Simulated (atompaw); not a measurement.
## Hf: pseudopotential generation

- system: hafnium (Hf, Z = 72), core [Xe], reference valence 4f14 5d2 6s2 6p0, valence charge 18.
- method: PAW (atompaw) potential, PBEsol, scalar-relativistic, made with atompaw 4.2.0.5

### The input
```
Hf 72
GGA-PBESOL scalarrelativistic loggrid 2001 logderivrange -3 5 201
6 6 5 4 0 0
6 1 0
5 2 2
0 0 0
c
c
c
c
c
v
c
c
c
c
v
c
c
v
v
3
2.70 1.95 2.25 2.65
y
2.25
n
y
1.8
n
y
3.05
n
y
-0.9
n
custom rrkj vanderbiltortho sinc
4 0 vpsmatchnc
2.70
2.70
2.70
2.70
2.30
2.70
1.30
1.30
```

The lines that ask for output files, and the closing END, are left off the end of the input.

Run as:
```bash
atompaw < Hf.input > Hf.log
```

### Output
```
 Completed calculations for Hf (AE)

 Exchange-correlation type: GGA, Perdew-Burke-Ernzerhof modified (PBEsol)

 Radial integration grid is logarithmic
 r0 =   9.4764859E-05 h =   6.8230699E-03   n =      2001 rmax =   8.0000000E+01

 Scalar relativistic calculation

 AEatom converged in  45 iterations
   nz     =  72.00
   delta  =       9.258494716408E-15

 All Electron Orbital energies:
  n  l      occupancy      energy
  1  0      2.0000000E+00 -4.7967946E+03
  2  0      2.0000000E+00 -8.2036224E+02
  3  0      2.0000000E+00 -1.8690454E+02
  4  0      2.0000000E+00 -3.7631539E+01
  5  0      2.0000000E+00 -4.9274435E+00
  6  0      2.0000000E+00 -3.7712325E-01
  2  1      6.0000000E+00 -7.2037512E+02
  3  1      6.0000000E+00 -1.5703991E+02
  4  1      6.0000000E+00 -2.7833872E+01
  5  1      6.0000000E+00 -2.6157966E+00
  6  1      0.0000000E+00 -1.0069568E-01
  3  2      1.0000000E+01 -1.2169051E+02
  4  2      1.0000000E+01 -1.5178289E+01
  5  2      2.0000000E+00 -1.9950411E-01
  4  3      1.4000000E+01 -1.2391824E+00

 Total energy
   Total                    :   -30147.32390248393494

 ---
 Completed calculations for Hf (SC)

 Exchange-correlation type: GGA, Perdew-Burke-Ernzerhof modified (PBEsol)

 Radial integration grid is logarithmic
 r0 =   9.4764859E-05 h =   6.8230699E-03   n =      2001 rmax =   8.0000000E+01

 Scalar relativistic calculation

 SCatom converged in   5 iterations
   nz     =  72.00
   delta  =       8.697653897658E-17

 Valence Electron Orbital energies:
  n  l      occupancy      energy
   6  0      2.0000000E+00 -3.7712325E-01
   6  1      0.0000000E+00 -1.0069568E-01
   5  2      2.0000000E+00 -1.9950411E-01
   4  3      1.4000000E+01 -1.2391824E+00

 Total energy
   Total                    :   -30147.32390249871605
   Valence                  :     -875.76519517491329

 PAW parameters:
       lmax =            3
         rc =    2.7121731898223103
        irc =         1505
   rc_shape =    1.9546855481360261
    rc_vloc =    2.2558351844578839
    rc_core =    2.6572195560737648
   Vloc: VPS match (norm-conservation) with l= 4;e=   0.0000E+00
   Projector type: RRKJ pseudization + Vanderbilt ortho.
   Sinc^2 compensation charge shape zeroed at   1.9547E+00

 Number of basis functions     8
 No.   n  nodes  l      Energy         Cp coeff         Occ
  1    6    5    0   -0.3771232E+00  0.3074372E+02  0.2000000E+01
  2  999    6    0    0.2250000E+01  0.1696807E-02  0.0000000E+00
  3    6    4    1   -0.1006957E+00  0.1170874E+03  0.0000000E+00
  4  999    5    1    0.1800000E+01  0.2334483E+01  0.0000000E+00
  5    5    2    2   -0.1995041E+00  0.2067093E+01  0.2000000E+01
  6  999    3    2    0.3050000E+01  0.8323061E+00  0.0000000E+00
  7    4    0    3   -0.1239182E+01 -0.2348618E+03  0.1400000E+02
  8  999    1    3   -0.9000000E+00 -0.8071193E+03  0.0000000E+00

 Eigenvalues of overlap operator (in the basis of projectors):
    1        3.87059713E-04
    2        8.45583910E-01
    3        1.30989607E+00
    4        5.89369982E+00
    5        9.76260346E+01
    6        7.42265072E+02
    7        3.01719298E+03
    8        5.87401950E+05

 Orbital leakage outside PAW augmentation regions
   orb  is_core?  %out_of_sphere
   1 0    T           0.00
   2 0    T           0.00
   3 0    T           0.00
   4 0    T           0.00
   5 0    T           0.16
   6 0    F          70.44
   2 1    T           0.00
   3 1    T           0.00
   4 1    T           0.00
   5 1    T           1.26
   6 1    F          92.29
   3 2    T          -0.00
   4 2    T           0.00
   5 2    F          34.48
   4 3    F           0.13

 Summary of PAW energies
   Total valence energy     :   -875.76519755146433
   Smooth energy            :     62.45832701980417
   One center               :   -938.22352457126851
   Smooth kinetic           :     73.82664213557092
   Vloc energy              :    -15.33174258779904
   Smooth exch-corr         :     -8.04960893437518
   One-center xc            :   -597.97792130245352
```

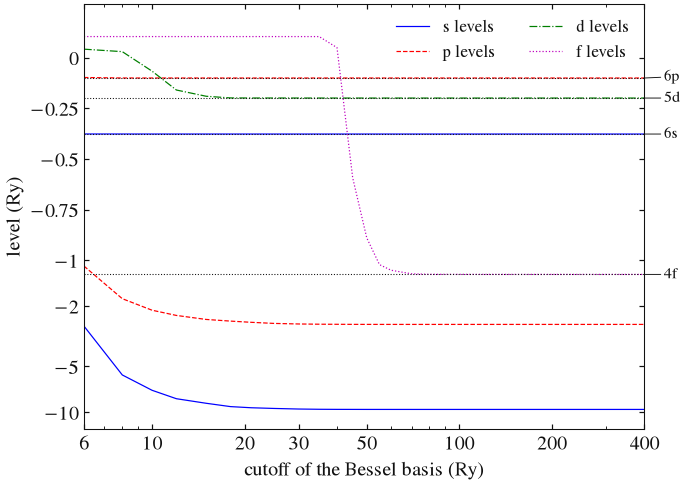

**Figure 1.** The pseudo-atom Hamiltonian at the reference potential is diagonalised in spherical Bessel functions (20 bohr box) up to the cutoff. Curves: the lowest levels of each channel that holds a bound state. Dotted lines: the all-electron valence levels.

- Ghost states: below the valence levels: s at -130.4 eV, p at -36.0 eV. A ghost is a state of the pseudo-atom that lies below a valence level of its channel, or is bound in a channel without one, and matches no all-electron valence level; bound levels above the valence ones can be real empty states. The p ghost lies close to the 5p core level of the all-electron atom (-2.62 Ry), so the potential binds a state that should have stayed in the core. In Ry: s -9.58, p -2.64.
- Onset of the ghost: the lowest s curve lies clearly below the lowest valence level of its channel already at the lowest cutoff, 6 Ry, and ends at -9.58 Ry.
- All-electron valence levels: 6s: -0.38 Ry; 6p: -0.10 Ry; 5d: -0.20 Ry; 4f: -1.24 Ry.

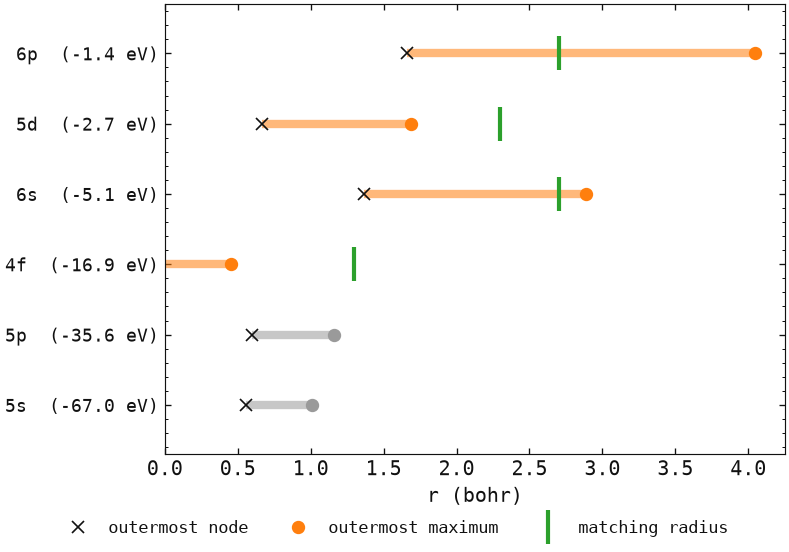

**Figure 2.** Outer shells of the all-electron reference atom: each bar runs from the outermost node (or the nucleus) to the outermost maximum of u(r); the tick is the radius chosen for the pseudo-wave. Shells without a tick have no pseudo-wave of their own. Levels, nodes and maxima are from ld1.x, scalar-relativistic.

- Radii against the shells: 4f: 1.30 bohr, outside the maximum; 6s: 2.70 bohr, between node and maximum; 5d: 2.30 bohr, outside the maximum; 6p: 2.70 bohr, between node and maximum.

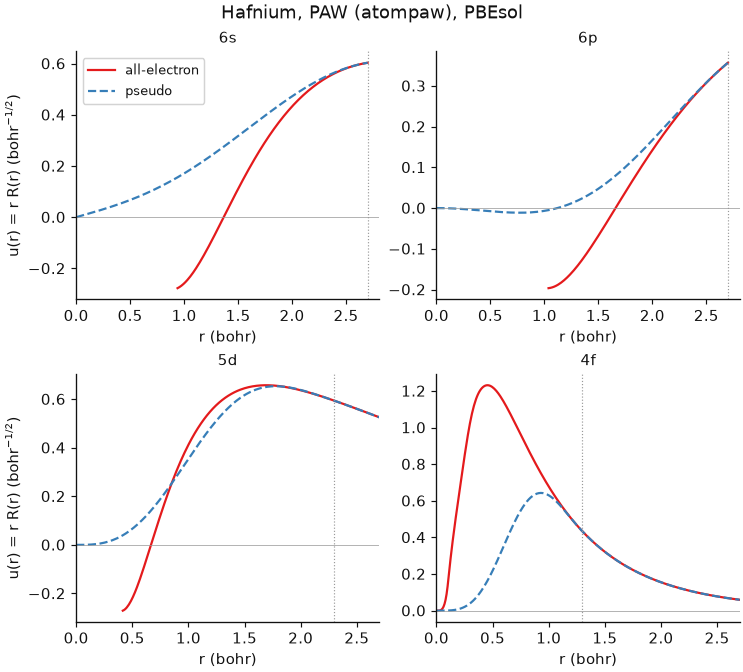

**Figure 3.** Partial waves u(r) = r R(r), all-electron (solid) and pseudo (dashed). Dotted lines mark the matching radii. The innermost oscillations of some all-electron curves aren't drawn. Pseudo-waves: 6s has no node; 6p has a node at about 1.1 bohr; 5d has no node; 4f has no node. The node in 6p is a flaw: the lowest valence state of a channel should be nodeless.

### Summary

- outcome: generated, with a ghost state
- cutoffs needed: 110 Ry and 180 Ry (the cutoffs, on a coarse ladder, from which the occupation-weighted sum of valence levels, in a spherical-Bessel basis at the reference potential, stays within 10 and 1 mRy of its value at 400 Ry); ghost states and empty shells don't enter this sum
- ghost test: ghost states below the valence levels: s at -130.4 eV, p at -36.0 eV (spherical-Bessel basis up to 400 Ry, 20 bohr box)
- lowest eigenvalue of the overlap operator S in a Bessel basis (separate test): 0.52 (s channel)
- overlap eigenvalues printed by atompaw (projector basis): 0.000387, 0.846, 1.31, 5.89, 97.6, 742, 3.02e+03, 5.87e+05
- share of each valence orbital outside the PAW sphere: 6s 70 %, 6p 92 %, 5d 34 %, 4f 0 %
- range over which the phases arctan(r u′/u) at the test radius agree within 0.05 rad (a looser test near the poles than one of phase shifts): s: up to about 4.6 Ry; d: up to about 4.6 Ry; f: over the whole range computed; p: not judged, the stored energies step over a narrow level
- valence energy, all-electron and PAW: −875.7652 and −875.7652 Ry
- hardware: 1 CPU thread, shared host
- wall time: 16 s

### Remarks

The potential has a bound ghost state, so it can't be used as it stands. The largest overlap eigenvalue is huge, which shows projectors of very large norm; these can arise where the partial waves of a channel are much alike inside the sphere.
